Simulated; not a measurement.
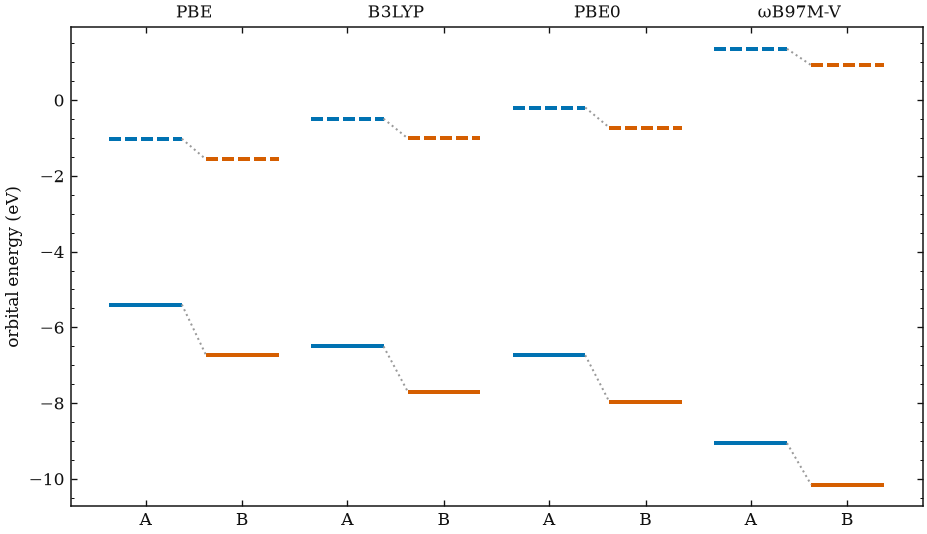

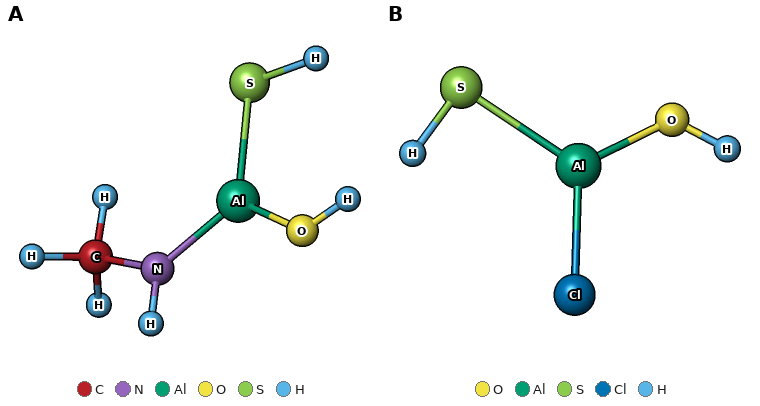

One change: A, CH₆AlNOS (SMILES C[NH][Al]([OH])[SH]), becomes B, AlH₂SOCl (SMILES [OH][Al]([SH])[Cl]). CH₄N (bound through N) on Al is replaced by Cl. HOMO (solid) and LUMO (dashed) computed in def2-TZVPP at PBE0-D4/def2-TZVP geometries, both minima by their frequencies, gas phase. Empty levels above zero depend strongly on the basis.

> What does the change do to HOMO and LUMO?

PBE: the HOMO falls by 1.34 eV, the LUMO falls by 0.55 eV, and the separation goes from 4.38 to 5.17 eV. B3LYP: the HOMO falls by 1.19 eV, the LUMO falls by 0.52 eV, and the separation goes from 6.01 to 6.69 eV. PBE0: the HOMO falls by 1.24 eV, the LUMO falls by 0.53 eV, and the separation goes from 6.54 to 7.25 eV. ωB97M-V: the HOMO falls by 1.10 eV, the LUMO falls by 0.43 eV, and the separation goes from 10.41 to 11.08 eV.

> Do the functionals agree on the effect?

They agree on the direction for both levels; the HOMO shift lies between −1.34 and −1.10 eV and the LUMO shift between −0.55 and −0.43 eV, while the separations themselves differ by up to 6.0 eV between functionals.

Caveats: one conformer of each flexible molecule.
